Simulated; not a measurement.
# GaAs/InP: short-period superlattices, part 7 of 7

Aim: gap, minibands and decay constants of GaAs/InP superlattices of several periods. The crystals are GaAs zinc blende(001) and InP zinc blende(001), on a common net of side 4.066 Å (+0.0 % and -3.5 % against typed lattice constants near PBE's). Layer spacings come from each crystal relaxed along the normal on that net, and the joins take bond lengths estimated from both crystals. The stacks are then relaxed. The first steps treat the bulk crystals alone. r2SCAN has lattice constants of its own, so the true strain differs.

r2SCAN DFT, plane waves, PAW files (the session's first sound run).

So far. Step 23 (Minibands and complex bands along the stacking, atomic …): At the listed wavevectors the last open channel is at -0.10 eV and the next at +0.85 eV on the grid. At +0.40 eV, the grid energy nearest the filling level (the middle of the gap on the SCF mesh), the slowest state at the listed wavevectors decays with κ = 0.0661 Å⁻¹, its amplitude falling by e over 15 Å. Step 24 (Relaxing the interfaces, stack GaAs 16 / InP 16, atomic …): The largest force component on a free atom ends at 0.0018 eV/Å.

## 26. Relaxing the interfaces, stack GaAs 20 / InP 20, atomic layers of each crystal 20×20

System of this step: GaAs (20) / InP (20). The cell holds 40 atoms: 10 As, 10 Ga, 10 P and 10 In. Cell: a = 4.066 Å, b = 4.066 Å, c = 58.272 Å, α = 90.0°, β = 90.0°, γ = 90.0°. Regions: 0: GaAs, 20 atoms (10 As and 10 Ga); 1: InP, 20 atoms (10 P and 10 In). The structure's axis is c.

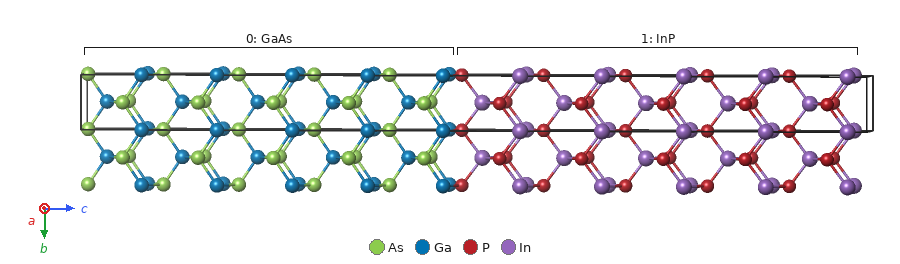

The cell of this step (arsenic green, gallium blue, phosphorus red, indium purple). 1×2×1 cells are drawn. Some periodic images of atoms are drawn too.

The stack is relaxed at a fixed cell, since the spacings at the joins were only estimated. The total length stays as laid.

Contents of input.yaml:

```yaml
crystal:
  lattice:
    - [4.0658639918, 0.0, 0.0]
    - [0.0, 4.0658639918, 0.0]
    - [0.0, 0.0, 58.2715733733]
  atoms:
    - { symbol: As, position: [0.5, 0.0, 0.0] }
    - { symbol: Ga, position: [0.5, 0.5, 0.0239803539] }
    - { symbol: As, position: [0.0, 0.5, 0.0479607077] }
    - { symbol: Ga, position: [0.0, 0.0, 0.0719410616] }
    - { symbol: As, position: [0.5, 0.0, 0.0959214154] }
    - { symbol: Ga, position: [0.5, 0.5, 0.1199017693] }
    - { symbol: As, position: [0.0, 0.5, 0.1438821231] }
    - { symbol: Ga, position: [0.0, 0.0, 0.167862477] }
    - { symbol: As, position: [0.5, 0.0, 0.1918428308] }
    - { symbol: Ga, position: [0.5, 0.5, 0.2158231847] }
    - { symbol: As, position: [0.0, 0.5, 0.2398035385] }
    - { symbol: Ga, position: [0.0, 0.0, 0.2637838924] }
    - { symbol: As, position: [0.5, 0.0, 0.2877642462] }
    - { symbol: Ga, position: [0.5, 0.5, 0.3117446001] }
    - { symbol: As, position: [0.0, 0.5, 0.3357249539] }
    - { symbol: Ga, position: [0.0, 0.0, 0.3597053078] }
    - { symbol: As, position: [0.5, 0.0, 0.3836856616] }
    - { symbol: Ga, position: [0.5, 0.5, 0.4076660155] }
    - { symbol: As, position: [0.0, 0.5, 0.4316463693] }
    - { symbol: Ga, position: [0.0, 0.0, 0.4556267232] }
    - { symbol: P, position: [0.5, 0.0, 0.4755813443] }
    - { symbol: In, position: [0.5, 0.5, 0.5016301299] }
    - { symbol: P, position: [0.0, 0.5, 0.5276789156] }
    - { symbol: In, position: [0.0, 0.0, 0.5537277012] }
    - { symbol: P, position: [0.5, 0.0, 0.5797764868] }
    - { symbol: In, position: [0.5, 0.5, 0.6058252725] }
    - { symbol: P, position: [0.0, 0.5, 0.6318740581] }
    - { symbol: In, position: [0.0, 0.0, 0.6579228437] }
    - { symbol: P, position: [0.5, 0.0, 0.6839716294] }
    - { symbol: In, position: [0.5, 0.5, 0.710020415] }
    - { symbol: P, position: [0.0, 0.5, 0.7360692006] }
    - { symbol: In, position: [0.0, 0.0, 0.7621179862] }
    - { symbol: P, position: [0.5, 0.0, 0.7881667719] }
    - { symbol: In, position: [0.5, 0.5, 0.8142155575] }
    - { symbol: P, position: [0.0, 0.5, 0.8402643431] }
    - { symbol: In, position: [0.0, 0.0, 0.8663131288] }
    - { symbol: P, position: [0.5, 0.0, 0.8923619144] }
    - { symbol: In, position: [0.5, 0.5, 0.9184107] }
    - { symbol: P, position: [0.0, 0.5, 0.9444594857] }
    - { symbol: In, position: [0.0, 0.0, 0.9705082713] }
kpoints:
  mp_grid: { grid: [6, 6, 2] }
scf:
  occupations: { method: fixed }
  max_iter: 120
hamiltonian:
  xc: r2scan
output:
  eigenvalues: false
  forces: true
relax:
  f_tol: 0.02
  max_steps: 40
```

Command:

```sh
> dft run input.yaml --threads 8 --pin off --max-ram 20480MiB --backend cpu --events-out ev --progress --plain --runs-dir out
```

Numbers of over 12 decimals in the logs are rounded to 6 here.

Log:

```text
settings of this run that can trade accuracy for cost: output.eigenvalues: false. Do not mix this run's numbers with those of runs without the same settings; the input reference describes each key
Engine: dft, aarch64-unknown-linux-gnu
Pseudopotentials: kind: paw
Pseudopotential: As, paw, valence charge 15, recommended cutoff 500 eV (meta_gga), As.paw
Pseudopotential: Ga, paw, valence charge 13, recommended cutoff 500 eV (meta_gga), Ga.paw
Pseudopotential: P, paw, valence charge 5, recommended cutoff 500 eV (meta_gga), P.paw
Pseudopotential: In, paw, valence charge 13, recommended cutoff 500 eV (meta_gga), In.paw
Functional definition: r2SCAN
  parameter k0 = 0.174
  parameter k1 = 0.065
  parameter a1 = 4.9479
  exchange = r2scan_x(k0 = k0, k1 = k1, a1 = a1)
  correlation = r2scan_c
Crystal: 40 atoms, lattice volume = 963.302 Å³
Basis set: ecut = 500 eV, 24701 PW (Γ), exchange–correlation on 120×120×1728 points (64 copies of the dense FFT grid, shifted against one another)
Bands: 276, of which v1, the nominal top of the filled ones, is band 230 counted from 1 (229 counted from 0)
Symmetry: 4 space group operations
Space group: Pmm2 (ITA 25), of the structure as read, at distance tolerance 9.9e-5 Å
k-points: 32 of 72
Non-local potential: As, projectors of the file, l = 0: 2, l = 1: 2, l = 2: 3, l = 3: 1
Non-local potential: Ga, projectors of the file, l = 0: 2, l = 1: 2, l = 2: 3, l = 3: 1
Non-local potential: P, projectors of the file, l = 0: 2, l = 1: 2, l = 2: 2
Non-local potential: In, projectors of the file, l = 0: 2, l = 1: 2, l = 2: 2, l = 3: 2
PAW form: soft (Blöchl's): semilocal exchange-correlation on the pseudo side does not see the compensation charge
PAW frozen core: As, regenerated for the run's functional (the file was generated under x = pbe(κ = 0.804, μ = 0.219515), c = pbe(β = 0.066725))
PAW frozen core: Ga, regenerated for the run's functional (the file was generated under x = pbe(κ = 0.804, μ = 0.219515), c = pbe(β = 0.066725))
PAW frozen core: P, regenerated for the run's functional (the file was generated under x = pbe(κ = 0.804, μ = 0.219515), c = pbe(β = 0.066725))
PAW frozen core: In, regenerated for the run's functional (the file was generated under x = pbe(κ = 0.804, μ = 0.219515), c = pbe(β = 0.066725))
PAW one-centre angular grid: As, 590 points (default); XC on 160 Gauss nodes
PAW one-centre angular grid: Ga, 590 points (default); XC on 160 Gauss nodes
PAW one-centre angular grid: P, 302 points (default); XC on 160 Gauss nodes
PAW one-centre angular grid: In, 590 points (default); XC on 289 of its mesh's 2783 points in the sphere
Initial density: superposition of atomic densities (neutral atoms: chi_scale 0, normalization atom), corrected by the library's trained network
Initial wavefunctions: pseudopotential atomic-orbital guess
Functional: x = r2scan, c = r2scan; τ floored in thin density (d = 2e-4 eV/Å³)
SCF iter   1: F=—  HF=-150274.321927 eV  |F-HF|=—  |Δ(HF+E_count)|=         —  Δρ=7.32e-3  dr2=3.20e-1  dr2_τ=1.54e-1  ethr=1.77e-3  ⟨swp⟩=5.4  Hψ=29119  notcnv=0  defer=1287
preconditioner: auto → Resta (q_TF=auto, 2.412 Å⁻¹)  ε∞=3.4  [insulator: Δε(μ)=0.763 eV  Ē_g=14.555 eV  n_scr=260 (ndim 8)  ℏωp=22.7 eV  f_vac=0.052  ε∞_Penn≈3.4]
SCF iter   2: F=—  HF=-150274.479571 eV  |F-HF|=—  |Δ(HF+E_count)|=   1.58e-1  Δρ=2.38e-3  dr2=4.94e-2  dr2_τ=1.36e-3  ethr=6.95e-5  ⟨swp⟩=3.2  Hψ=17456  notcnv=0  defer=1403
SCF iter   3: F=—  HF=-150274.477554 eV  |F-HF|=—  |Δ(HF+E_count)|=   2.02e-3  Δρ=1.56e-3  dr2=1.74e-2  dr2_τ=2.60e-4  ethr=1.07e-5  ⟨swp⟩=4.8  Hψ=13607  notcnv=0  defer=1408
SCF iter   4: F=—  HF=-150274.479394 eV  |F-HF|=—  |Δ(HF+E_count)|=   1.84e-3  Δρ=4.96e-4  dr2=9.02e-3  dr2_τ=4.35e-5  ethr=3.78e-6  ⟨swp⟩=3.8  Hψ=9280  notcnv=0  defer=1408
SCF iter   5: F=—  HF=-150274.479275 eV  |F-HF|=—  |Δ(HF+E_count)|=   1.19e-4  Δρ=1.64e-4  dr2=9.51e-4  dr2_τ=9.12e-6  ethr=1.96e-6  ⟨swp⟩=2.3  Hψ=10250  notcnv=0  defer=1404
SCF iter   6: F=—  HF=-150274.479295 eV  |F-HF|=—  |Δ(HF+E_count)|=   2.04e-5  Δρ=6.95e-5  dr2=6.81e-5  dr2_τ=1.28e-6  ethr=2.07e-7  ⟨swp⟩=2.3  Hψ=13461  notcnv=0  defer=1404
SCF iter   7: F=—  HF=-150274.479323 eV  |F-HF|=—  |Δ(HF+E_count)|=   2.81e-5  Δρ=2.49e-5  dr2=2.68e-5  dr2_τ=1.76e-7  ethr=1.48e-8  ⟨swp⟩=2.8  Hψ=15138  notcnv=0  defer=1404
SCF iter   8: F=-150274.479323 eV  HF=-150274.479325 eV  |F-HF|=1.98e-6  |Δ(HF+E_count)|=   1.64e-6  Δρ=7.90e-6  dr2=2.68e-6  dr2_τ=2.08e-8  ethr=2.17e-9  ⟨swp⟩=2.8  Hψ=28991  notcnv=0
SCF 1 converged in 8 iterations: F = -150274.479323 eV  dr2 = 2.68e-6
[...]
relax step   1: F+E_penalty+E_count = -150274.47932279 eV  Δ(F+E_penalty+E_count) = +0.000e0 eV  max|allowed force component| = 7.764e-1 eV/Å  Δτ_max = 0.0000 Å  (8 SCF iters, dr2 threshold 1.00e-5 eV, accepted)
[...]
relax step   2: F+E_penalty+E_count = -150274.51231974 eV  Δ(F+E_penalty+E_count) = -3.300e-2 eV  max|allowed force component| = 8.046e-1 eV/Å  Δτ_max = 0.1137 Å  (7 SCF iters, dr2 threshold 3.77e-5 eV, accepted)
[...]
relax step   3: F+E_penalty+E_count = -150274.55920358 eV  Δ(F+E_penalty+E_count) = -4.688e-2 eV  max|allowed force component| = 1.266e-1 eV/Å  Δτ_max = 0.0566 Å  (6 SCF iters, dr2 threshold 4.05e-5 eV, accepted)
[...]
```

The job ended after 17 min (8 threads of Arm Neoverse V2, shared host; peak memory 15 GiB).

The run was cut off at its time limit.

## 27. What came out

```yaml
gap_2_2_layers: 0.803 eV
gap_4_4_layers: 0.837 eV
gap_6_6_layers: 0.847 eV
gap_8_8_layers: 0.847 eV
gap_10_10_layers: 0.849 eV
gap_12_12_layers: 0.849 eV
least_decay_at_plus_0p40_ev_listed_points_2_2_layers: 0.069 Å⁻¹
least_decay_at_plus_0p40_ev_listed_points_4_4_layers: 0.0664 Å⁻¹
least_decay_at_plus_0p40_ev_listed_points_6_6_layers: 0.0665 Å⁻¹
least_decay_at_plus_0p40_ev_listed_points_8_8_layers: 0.0663 Å⁻¹
least_decay_at_plus_0p40_ev_listed_points_10_10_layers: 0.0662 Å⁻¹
least_decay_at_plus_0p40_ev_listed_points_12_12_layers: 0.0661 Å⁻¹
```

**Reading.** The gap is smallest for 2+2 layers and largest for 12+12, a spread of 0.046 eV (0.803 to 0.849 eV). Both layers differ between these two. r2SCAN still narrows gaps, if less than LDA and GGA do.

[Logs are printed without paths, hosts, clocks, repeated set-up lines and the standing remarks that a program may print on its own settings, such as how far it seeks lower states.]

[Hosts, paths, dates, database ids (printed as entryN), source tags and the programs' standing remarks are cut or masked in the printed files.]
